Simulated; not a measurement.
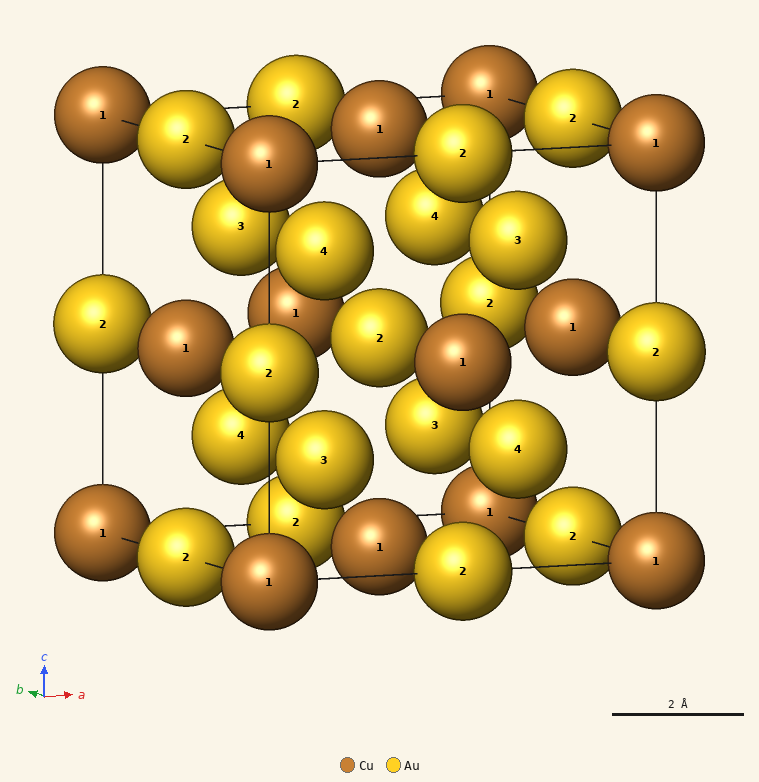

The input geometry (spheres-only view of the cell 4 times as large as that of the calculation, set on its symmetry axes, seen slightly off an axis; atoms are numbered from 1 in the order of the input).

# Geometry relaxation, with input and output: CuAu3

CuAu3 (4 atoms in the cell), computed with DFT PBE, scalar-relativistic, plane waves, PAW, no spin polarisation.

The structure was made by swapping elements on the sites of another compound; it need not be a known phase. It belongs to a series of runs on one base structure; here: BiF3 (D0_3) type (Fm-3m, No. 225). Figures and captions count atoms from 1; the log counts them from 0 in places.

## What the program printed
```
Engine: dft, x86_64-unknown-linux-gnu
Pseudopotentials: kind: paw
Pseudopotential: Cu, paw, valence charge 19, recommended cutoff 420 eV (normal), Cu.paw
Pseudopotential: Au, paw, valence charge 19, recommended cutoff 420 eV (normal), Au.paw
Functional definition: PBE
  parameter kappa = 0.804
  parameter beta = 0.06672455060314922
  exchange = pbe_x(kappa = kappa, mu = beta*pi^2/3)
  correlation = pbe_c(beta = beta)
Crystal: 4 atoms, lattice volume = 66.635 Å³
Basis set: ecut = 420 eV, 1291 PW (Γ), exchange–correlation on 64×64×64 points (8 copies of the dense FFT grid, shifted against one another)
Bands: 46, of which v1, the nominal top of the filled ones, is band 38 counted from 1 (37 counted from 0)
Symmetry: 48 space group operations
Space group: Fm-3m (ITA 225), of the structure as read, at distance tolerance 4.1e-5 Å
k-points: 16 of 216
Non-local potential: Cu, projectors of the file, l = 0: 3, l = 1: 2, l = 2: 3, l = 3: 1
Non-local potential: Au, projectors of the file, l = 0: 3, l = 1: 2, l = 2: 2, l = 3: 1
PAW form: soft (Blöchl's): semilocal exchange-correlation on the pseudo side does not see the compensation charge
PAW one-centre angular grid: Cu, 590 points (default); XC on 64 Gauss nodes
PAW one-centre angular grid: Au, 590 points (default); XC on 64 Gauss nodes
Initial density: superposition of atomic densities (neutral atoms: chi_scale 0, normalization atom), corrected by the library's trained network
Initial wavefunctions: pseudopotential atomic-orbital guess
Functional: x = pbe(κ = 0.804, μ = 0.2195149727645171), c = pbe(β = 0.06672455060314922)
SCF iter   1: F=—  HF=-46073.082559 eV  |F-HF|=—  |Δ(HF+E_count)|=         —  Δρ=2.65e-3  dr2=2.65e-3  ethr=1.77e-3  ⟨swp⟩=5.7  Hψ=2421  notcnv=0  defer=8
preconditioner: auto → Kerker (q_TF=auto, 2.789 Å⁻¹)  [metal: Δε(μ)=0.066 eV  Ē_g=10.112 eV  σ=0.100 eV  W_gap=0.34  n_scr=26 (ndim 8)  ℏωp=30.2 eV  f_vac=0.000  D(μ)=2.68/eV (n_scr^D=14)]
SCF iter   2: F=—  HF=-46073.084264 eV  |F-HF|=—  |Δ(HF+E_count)|=   1.70e-3  Δρ=1.02e-3  dr2=3.63e-4  ethr=3.48e-6  ⟨swp⟩=2.0  Hψ=1350  notcnv=0  defer=9
SCF iter   3: F=—  HF=-46073.084441 eV  |F-HF|=—  |Δ(HF+E_count)|=   1.77e-4  Δρ=5.03e-4  dr2=1.16e-4  ethr=4.77e-7  ⟨swp⟩=2.2  Hψ=1250  notcnv=0  defer=9
SCF iter   4: F=—  HF=-46073.084466 eV  |F-HF|=—  |Δ(HF+E_count)|=   2.51e-5  Δρ=9.26e-5  dr2=4.09e-6  ethr=1.52e-7  ⟨swp⟩=2.0  Hψ=932  notcnv=0  defer=9
SCF iter   5: F=—  HF=-46073.084444 eV  |F-HF|=—  |Δ(HF+E_count)|=   2.24e-5  Δρ=3.45e-5  dr2=1.12e-6  ethr=5.38e-9  ⟨swp⟩=2.0  Hψ=1305  notcnv=0  defer=9
SCF iter   6: F=—  HF=-46073.084443 eV  |F-HF|=—  |Δ(HF+E_count)|=   1.05e-7  Δρ=1.11e-5  dr2=1.50e-7  ethr=1.48e-9  ⟨swp⟩=2.0  Hψ=878  notcnv=0  defer=9
SCF iter   7: F=-46073.084443 eV  HF=-46073.084443 eV  |F-HF|=1.47e-9  |Δ(HF+E_count)|=   3.44e-8  Δρ=2.91e-6  dr2=5.81e-9  ethr=1.32e-10  ⟨swp⟩=8.3  Hψ=2892  notcnv=0
SCF 1 converged in 7 iterations: F = -46073.084443 eV  dr2 = 5.81e-9
  greatest PAW one-centre occupation: 1.000 electrons in one spin orbital (limit 2), on the Au atom at site 3 (counted from 0), in its partial waves of l = 0
relax step   1: F+E_penalty+E_count = -46073.08444342 eV  Δ(F+E_penalty+E_count) = +0.000e0 eV  max|allowed force component| = 1.503e-17 eV/Å  Δτ_max = 0.0000 Å  P = +0.500 GPa  Ω = 66.635 Å³  (7 SCF iters, dr2 threshold 1.00e-7 eV, accepted)
Crystal: 4 atoms, lattice volume = 67.181 Å³
Basis set: ecut = 420 eV, 1363 PW (Γ), exchange–correlation on 64×64×64 points (8 copies of the dense FFT grid, shifted against one another)
Initial density: handed on by an earlier stage of this run
Initial wavefunctions: those handed on with the density
iter 1 solved again at ethr=8.92e-7 eV; its pass at ethr=3.10e-3 eV (dr2=6.78e-4 eV) is discarded
SCF iter   1: F=—  HF=-46073.084249 eV  |F-HF|=—  |Δ(HF+E_count)|=         —  Δρ=8.91e-4  dr2=9.50e-4  ethr=8.92e-7  ⟨swp⟩=2.0  Hψ=3058  notcnv=0
preconditioner: auto → Kerker (q_TF=auto, 2.785 Å⁻¹)  [metal: Δε(μ)=0.078 eV  Ē_g=10.053 eV  σ=0.100 eV  W_gap=0.39  n_scr=26 (ndim 8)  ℏωp=30.1 eV  f_vac=0.000  D(μ)=2.66/eV (n_scr^D=14)]
SCF iter   2: F=—  HF=-46073.084095 eV  |F-HF|=—  |Δ(HF+E_count)|=   1.54e-4  Δρ=4.95e-4  dr2=3.19e-4  ethr=8.92e-7  ⟨swp⟩=1.0  Hψ=736  notcnv=0
SCF iter   3: F=—  HF=-46073.084002 eV  |F-HF|=—  |Δ(HF+E_count)|=   9.24e-5  Δρ=1.90e-4  dr2=3.68e-5  ethr=4.19e-7  ⟨swp⟩=2.2  Hψ=1018  notcnv=0
SCF iter   4: F=—  HF=-46073.083997 eV  |F-HF|=—  |Δ(HF+E_count)|=   5.32e-6  Δρ=9.64e-5  dr2=3.84e-6  ethr=4.84e-8  ⟨swp⟩=2.0  Hψ=839  notcnv=0
iter 5 did not close the SCF: its close was put off for the readings that it lacked (scf_convergence_deferred on its scf_iter line)
SCF iter   5: F=-46073.083996 eV  HF=-46073.083996 eV  |F-HF|=1.38e-7  |Δ(HF+E_count)|=   8.57e-7  Δρ=1.89e-5  dr2=2.72e-7  ethr=5.05e-9  ⟨swp⟩=2.0  Hψ=1344  notcnv=0
SCF iter   6: F=-46073.083996 eV  HF=-46073.083996 eV  |F-HF|=8.57e-9  |Δ(HF+E_count)|=   4.81e-8  Δρ=4.69e-6  dr2=1.68e-8  ethr=3.58e-10  ⟨swp⟩=2.1  Hψ=2441  notcnv=0
SCF 2 converged in 6 iterations: F = -46073.083996 eV  dr2 = 1.68e-8
relax step   2: F+E_penalty+E_count = -46073.08399617 eV  Δ(F+E_penalty+E_count) = +4.473e-4 eV  max|allowed force component| = 8.442e-17 eV/Å  Δτ_max = 0.0000 Å  P = -0.617 GPa  Ω = 67.181 Å³  energy of the carried Pulay correction = -2.307e-4 eV  (6 SCF iters, dr2 threshold 4.00e-7 eV, rejected (line search))
Crystal: 4 atoms, lattice volume = 66.878 Å³
iter 1 solved again at ethr=2.84e-7 eV; its pass at ethr=3.10e-3 eV (dr2=2.16e-4 eV) is discarded
SCF iter   1: F=—  HF=-46073.084784 eV  |F-HF|=—  |Δ(HF+E_count)|=         —  Δρ=4.91e-4  dr2=2.86e-4  ethr=2.84e-7  ⟨swp⟩=2.0  Hψ=2975  notcnv=0
preconditioner: auto → Kerker (q_TF=auto, 2.787 Å⁻¹)  [metal: Δε(μ)=0.073 eV  Ē_g=10.085 eV  σ=0.100 eV  W_gap=0.37  n_scr=26 (ndim 8)  ℏωp=30.1 eV  f_vac=0.000  D(μ)=2.67/eV (n_scr^D=14)]
SCF iter   2: F=—  HF=-46073.084744 eV  |F-HF|=—  |Δ(HF+E_count)|=   4.06e-5  Δρ=2.73e-4  dr2=9.53e-5  ethr=2.84e-7  ⟨swp⟩=1.0  Hψ=736  notcnv=0
SCF iter   3: F=—  HF=-46073.084730 eV  |F-HF|=—  |Δ(HF+E_count)|=   1.39e-5  Δρ=1.07e-4  dr2=1.13e-5  ethr=1.25e-7  ⟨swp⟩=2.2  Hψ=1020  notcnv=0
SCF iter   4: F=—  HF=-46073.084719 eV  |F-HF|=—  |Δ(HF+E_count)|=   1.03e-5  Δρ=5.26e-5  dr2=1.15e-6  ethr=1.49e-8  ⟨swp⟩=2.0  Hψ=839  notcnv=0
SCF iter   5: F=—  HF=-46073.084714 eV  |F-HF|=—  |Δ(HF+E_count)|=   5.10e-6  Δρ=1.05e-5  dr2=8.22e-8  ethr=1.51e-9  ⟨swp⟩=2.0  Hψ=1344  notcnv=0
SCF iter   6: F=—  HF=-46073.084714 eV  |F-HF|=—  |Δ(HF+E_count)|=   1.45e-8  Δρ=2.58e-6  dr2=5.10e-9  ethr=1.08e-10  ⟨swp⟩=2.0  Hψ=1065  notcnv=0
SCF iter   7: F=-46073.084714 eV  HF=-46073.084714 eV  |F-HF|=1.20e-9  |Δ(HF+E_count)|=  2.55e-10  Δρ=1.32e-6  dr2=1.49e-9  ethr=3.37e-12  ⟨swp⟩=4.0  Hψ=2301  notcnv=0
SCF 3 converged in 7 iterations: F = -46073.084714 eV  dr2 = 1.49e-9
relax step   3: F+E_penalty+E_count = -46073.08471422 eV  Δ(F+E_penalty+E_count) = -2.708e-4 eV  max|allowed force component| = 6.129e-17 eV/Å  Δτ_max = 0.0000 Å  P = -0.005 GPa  Ω = 66.878 Å³  energy of the carried Pulay correction = -1.030e-4 eV  (7 SCF iters, accepted)
Initial wavefunctions: pseudopotential atomic-orbital guess (no wavefunctions were taken with the density)
iter 1 solved again at ethr=5.65e-9 eV; its pass at ethr=3.10e-3 eV (dr2=4.29e-6 eV) is discarded
SCF iter   1: F=—  HF=-46073.084829 eV  |F-HF|=—  |Δ(HF+E_count)|=         —  Δρ=1.05e-5  dr2=1.41e-8  ethr=5.65e-9  ⟨swp⟩=3.9  Hψ=4631  notcnv=0
preconditioner: auto → Kerker (q_TF=auto, 2.787 Å⁻¹)  [metal: Δε(μ)=0.073 eV  Ē_g=10.087 eV  σ=0.100 eV  W_gap=0.37  n_scr=26 (ndim 8)  ℏωp=30.1 eV  f_vac=0.000  D(μ)=2.67/eV (n_scr^D=14)]
SCF iter   2: F=—  HF=-46073.084830 eV  |F-HF|=—  |Δ(HF+E_count)|=   7.51e-7  Δρ=6.36e-6  dr2=1.05e-8  ethr=1.85e-11  ⟨swp⟩=2.0  Hψ=1334  notcnv=0
iter 3 did not close the SCF: its close was put off for the readings that it lacked (scf_convergence_deferred on its scf_iter line)
SCF iter   3: F=-46073.084830 eV  HF=-46073.084830 eV  |F-HF|=5.82e-10  |Δ(HF+E_count)|=  6.26e-10  Δρ=1.51e-6  dr2=3.48e-10  ethr=1.38e-11  ⟨swp⟩=2.4  Hψ=1062  notcnv=0
iter 4 did not close the SCF: its close was put off for the readings that it lacked (scf_convergence_deferred on its scf_iter line)
SCF iter   4: F=-46073.084830 eV  HF=-46073.084830 eV  |F-HF|=1.16e-10  |Δ(HF+E_count)|=  1.60e-10  Δρ=3.17e-7  dr2=1.01e-10  ethr=1.00e-12  ⟨swp⟩=2.0  Hψ=1343  notcnv=0
iter 5 did not close the SCF: its close was put off for the readings that it lacked (scf_convergence_deferred on its scf_iter line)
SCF iter   5: F=-46073.084830 eV  HF=-46073.084830 eV  |F-HF|=7.28e-12  |Δ(HF+E_count)|=  4.37e-11  Δρ=1.13e-7  dr2=1.13e-11  ethr=1.00e-12  ⟨swp⟩=1.0  Hψ=736  notcnv=0
SCF iter   6: F=-46073.084830 eV  HF=-46073.084830 eV  |F-HF|=0.00e0  |Δ(HF+E_count)|=  1.46e-11  Δρ=3.05e-8  dr2=1.05e-12  ethr=1.00e-12  ⟨swp⟩=1.1  Hψ=1571  notcnv=0
SCF 4 converged in 6 iterations: F = -46073.084830 eV  dr2 = 1.05e-12
relax step   4: F+E_penalty+E_count = -46073.08483017 eV  Δ(F+E_penalty+E_count) = -1.159e-4 eV  max|allowed force component| = 6.361e-17 eV/Å  Δτ_max = 0.0000 Å  P = -0.007 GPa  Ω = 66.878 Å³  stress off target by 6.93e-3 GPa  SCF on the basis re-selected at this cell (its energy is not comparable with the rows above)  (6 SCF iters)
```

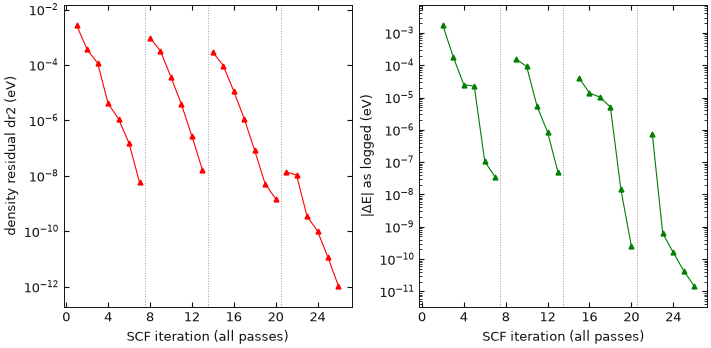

Convergence of the self-consistent field: density residual dr2 and size of the energy change against the SCF iteration. The dotted lines part the SCF passes of the relaxation: geometry steps, rejected trials and re-solves on a re-selected basis. The passes take 7, 6, 7 and 6 iterations.

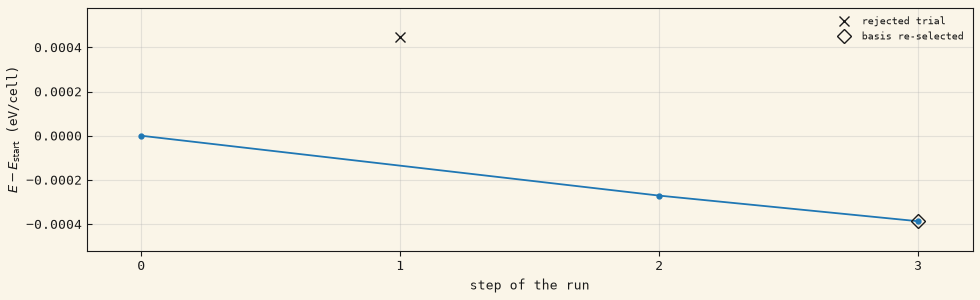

Progress of the relaxation, step by step (the first geometry is step 0 here and step 1 in the log). The energy falls by 0.3 meV per cell of the calculation in 2 geometry steps. All forces vanish by symmetry, so only the cell relaxes. Pressure: 0.50 GPa at the start and −0.01 GPa at the end. The line search rejected the trial step at point 1 (counted from 0) and went back. No atom moves by more than 0.005 Å relative to the cell. A last SCF at the same geometry on a re-selected plane-wave basis shifts the energy by −0.1 meV per cell of the calculation.

```
basis re-selected at this cell: Δ(F+E_penalty+E_count) = -1.159e-4 eV, ΔP = -0.002 GPa vs the last step (what re-selecting the basis moved, of the pressure what is left beyond the Pulay correction that the steps carried, after the strain that the cell walked since its last selection, with what the two solves' SCF thresholds leave and, on support functions, any second-order correction that the steps lacked; it is no measure of the basis error at this ecutwfc). This SCF's stress stands 6.93e-3 GPa from its target on what of the cell is left free (relax.cell.stress_tol is 4.00e-1 GPa) and its largest allowed force component is 6.36e-17 eV/Å (relax.f_tol is 4.00e-2 eV/Å): within both
SCF converged after 6 iterations
Free energy (F): -46073.084830 eV
Harris-Foulkes:  -46073.084830 eV  (|F-HF|=0.00e0)
Internal energy: -46073.071496 eV  (E = F + TS)
E sigma→0 (E₀):  -46073.078163 eV
Entropy (-TS):   -0.013334 eV (-3.334 meV/atom)
Fermi energy:    18.618483 eV
--- Per-component energies (eV) ---
  E_band       = -1059.259742
  E_kinetic    = 2111.972570
  E_local      = -9695.129951  (includes V_loc(G=0)·N_el)
  E_nonlocal   = 618.974438
  E_hartree    = 4196.140812
  E_xc         = -771.857851
  E_vxc        = -938.933998  (∫ρ·V_xc dr)
  E_paw        = -30789.236916  (= ΣΔE_a)
  E_vpaw       = -1548.428967  (= ΣTr[D̂ρ^β])
  E_aug_tail   = 0.004562  (compensation charges beyond the density's cutoff)
  E_ewald      = -11743.939159
  E_smearing   = -0.013334  (= −TS)
  E_closure    = 0.000000  (closes the sum)
  Σ components = -46073.084830   (vs F -46073.084830, Δ=0.00e0)
--- Forces (eV/Å), atoms counted from 1 ---
  atom   1  Cu     0.00000000    -0.00000000    -0.00000000
  atom   2  Au     0.00000000    -0.00000000    -0.00000000
  atom   3  Au     0.00000000     0.00000000     0.00000000
  atom   4  Au    -0.00000000    -0.00000000    -0.00000000
  max |Σ_I F_I| component: 4.63e-18 eV/Å
--- Stress (GPa, compression-positive) ---
       -0.006931      -0.000000       0.000000
        0.000000      -0.006931       0.000000
        0.000000       0.000000      -0.006931
  P = ⅓ Tr σ = -0.0069 GPa (-0.069 kbar)
--- Band table (eV; the first three rows and the last of 16) ---
  k-point 0: bands = ["-93.6074", "-87.0012", "-86.9395", "-86.9391", "-50.9985", "-50.9985", "-50.9985", "-38.4874", "-38.4874", "-38.4874", "-38.3977", "-38.3977", "-38.3977", "-38.3349", "-38.3349", "-38.3349", "9.1505", "12.2740", "12.2740", "13.1843", "13.1843", "13.1843", "13.4125", "13.4125", "13.4125", "15.0519", "15.0519", "15.0519", "15.7139", "15.7139", "15.9312", "15.9312", "16.5852", "16.5852", "16.8967", "16.8967", "16.8967", "21.9412", "22.0165", "24.7433", "24.7433", "24.7433", "24.8312", "24.8312", "24.8312", "25.9449"]
  k-point 1: bands = ["-93.6074", "-87.0009", "-86.9396", "-86.9392", "-50.9985", "-50.9985", "-50.9985", "-38.4910", "-38.4910", "-38.4882", "-38.3942", "-38.3942", "-38.3886", "-38.3435", "-38.3348", "-38.3348", "9.5155", "12.4183", "12.4183", "12.8228", "13.1019", "13.1019", "13.5515", "13.5515", "13.6923", "14.9104", "14.9104", "14.9451", "15.6702", "15.6702", "15.9460", "15.9460", "16.4254", "16.5596", "16.5596", "16.8150", "16.8150", "20.8992", "22.0719", "23.9827", "24.0489", "24.0489", "24.1816", "24.6657", "24.6657", "27.0903"]
  k-point 2: bands = ["-93.6074", "-87.0004", "-86.9399", "-86.9395", "-50.9985", "-50.9985", "-50.9985", "-38.4974", "-38.4974", "-38.4849", "-38.3880", "-38.3880", "-38.3794", "-38.3563", "-38.3346", "-38.3346", "10.5128", "12.6734", "12.7912", "12.7912", "13.0205", "13.0205", "13.3040", "13.7653", "13.7653", "14.4964", "14.4964", "14.6741", "15.6251", "15.6251", "15.9222", "15.9873", "15.9873", "16.4812", "16.4812", "16.6440", "16.6440", "18.5564", "22.2660", "23.1854", "23.5193", "23.5193", "24.2813", "24.2813", "26.3259", "28.9849"]
  k-point 15: bands = ["-93.6074", "-86.9997", "-86.9402", "-86.9399", "-50.9985", "-50.9985", "-50.9985", "-38.5155", "-38.5017", "-38.4705", "-38.4016", "-38.3701", "-38.3689", "-38.3575", "-38.3405", "-38.3349", "12.0154", "12.0255", "12.2021", "12.5971", "13.0719", "13.3488", "13.7700", "14.0491", "14.0594", "14.5688", "14.8682", "15.0423", "15.5596", "15.5708", "15.9383", "16.1457", "16.2556", "16.4633", "16.9184", "16.9255", "16.9372", "17.0128", "17.4817", "17.5615", "23.5460", "24.1641", "27.3667", "27.6399", "31.4137", "31.4954"]
--- Relaxed structure (3 steps of the walk, 2 accepted, 1 SCFs on fresh bases) ---
  F+E_penalty+E_count = -46073.08483017 eV   max|allowed force component| = 6.361e-17 eV/Å   (the final SCF, on the basis selected at the relaxed cell)
  cell:  # Å, volume = 66.8783 Å³
    - [-5.095372032895589e-35, 3.221700172264946, 3.221700172264946]
    - [3.221700172264946, -2.547686016447795e-35, 3.221700172264946]
    - [3.221700172264946, 3.221700172264946, -7.643058049343385e-35]
  atoms:
    - { symbol: Cu, position: [-5.2604792837519695e-37, 2.5523066154500292e-36, -6.234642114076406e-37] }
    - { symbol: Au, position: [0.5, 0.5, 0.5] }
    - { symbol: Au, position: [0.25, 0.25, 0.25] }
    - { symbol: Au, position: [0.7500000000000002, 0.7500000000000002, 0.7500000000000002] }
```

## Trajectory as extended XYZ (Å, eV, eV/Å), 4 frames, from step=1 to step=4
```
4
Lattice="0.0000 3.2178 3.2178 3.2178 0.0000 3.2178 3.2178 3.2178 0.0000" Properties=species:S:1:pos:R:3:forces:R:3 step=1 energy=-46073.08444 pressure_GPa=0.50
Cu    0.0000    0.0000    0.0000    0.0000   0.0000   0.0000
Au    3.2178    3.2178    3.2178    0.0000   0.0000   0.0000
Au    1.6089    1.6089    1.6089    0.0000   0.0000   0.0000
Au    4.8267    4.8267    4.8267    0.0000   0.0000   0.0000
4
Lattice="0.0000 3.2266 3.2266 3.2266 0.0000 3.2266 3.2266 3.2266 0.0000" Properties=species:S:1:pos:R:3:forces:R:3 step=2 energy=-46073.08400 pressure_GPa=-0.62 accepted=F
Cu    0.0000    0.0000    0.0000    0.0000   0.0000   0.0000
Au    3.2266    3.2266    3.2266    0.0000   0.0000   0.0000
Au    1.6133    1.6133    1.6133    0.0000   0.0000   0.0000
Au    4.8398    4.8398    4.8398    0.0000   0.0000   0.0000
4
Lattice="0.0000 3.2217 3.2217 3.2217 0.0000 3.2217 3.2217 3.2217 0.0000" Properties=species:S:1:pos:R:3:forces:R:3 step=3 energy=-46073.08471 pressure_GPa=-0.01
Cu    0.0000    0.0000    0.0000    0.0000   0.0000   0.0000
Au    3.2217    3.2217    3.2217    0.0000   0.0000   0.0000
Au    1.6108    1.6108    1.6108    0.0000   0.0000   0.0000
Au    4.8326    4.8326    4.8326    0.0000   0.0000   0.0000
4
Lattice="0.0000 3.2217 3.2217 3.2217 0.0000 3.2217 3.2217 3.2217 0.0000" Properties=species:S:1:pos:R:3:forces:R:3 step=4 energy=-46073.08483 pressure_GPa=-0.01
Cu    0.0000    0.0000    0.0000    0.0000   0.0000   0.0000
Au    3.2217    3.2217    3.2217    0.0000   0.0000   0.0000
Au    1.6108    1.6108    1.6108    0.0000   0.0000   0.0000
Au    4.8326    4.8326    4.8326    0.0000   0.0000   0.0000
```

This output came from the following input.

## The input
```yaml
crystal:
  lattice:
    - [0.0, 3.2177901934, 3.2177901934]
    - [3.2177901934, 0.0, 3.2177901934]
    - [3.2177901934, 3.2177901934, 0.0]
  atoms:
    - { symbol: Cu, position: [0.0, 0.0, 0.0] }
    - { symbol: Au, position: [0.5, 0.5, 0.5] }
    - { symbol: Au, position: [0.25, 0.25, 0.25] }
    - { symbol: Au, position: [0.75, 0.75, 0.75] }
basis:
  ecutwfc: 420
kpoints:
  mp_grid: { grid: [6, 6, 6] }
hamiltonian:
  xc: pbe
scf:
  occupations: { method: gaussian, width: 0.1 }
  lower_state_search: "off"
output:
  forces: true
  stress: true
  eigenvalues: true
relax:
  adjacent_minimum: "off"
  f_tol: 0.04
  max_steps: 70
  cell: { stress_tol: 0.4 }
```

Run as:
```bash
dft run input.yaml --threads 1 --pin off --max-ram 2560MiB --backend cpu --events-out ev --progress --plain --runs-dir out
```

## Summary

| quantity | value |
| --- | --- |
| outcome | converged |
| space group (tolerance 0.01 Å) | Fm-3m (225) |
| electrons treated | 76 |
| free energy | −46073.0848 eV |
| Fermi energy | 18.618 eV |
| gap on the k-point mesh | none (metallic) |
| pressure | −0.01 GPa |
| final volume | 66.88 Å³ |
| largest force (length of the vector) at the end | under 0.001 eV/Å |
| final cell | a = 4.556 Å, b = 4.556 Å, c = 4.556 Å, α = 60.00°, β = 60.00°, γ = 60.00° |
| hardware | 1 thread of AMD EPYC (Zen 5), 24 GiB of memory available, shared host |
| wall time | 3.8 s |
| peak memory | 0.41 GiB |

## Remarks

Spin–orbit coupling is left out, which matters for Au.
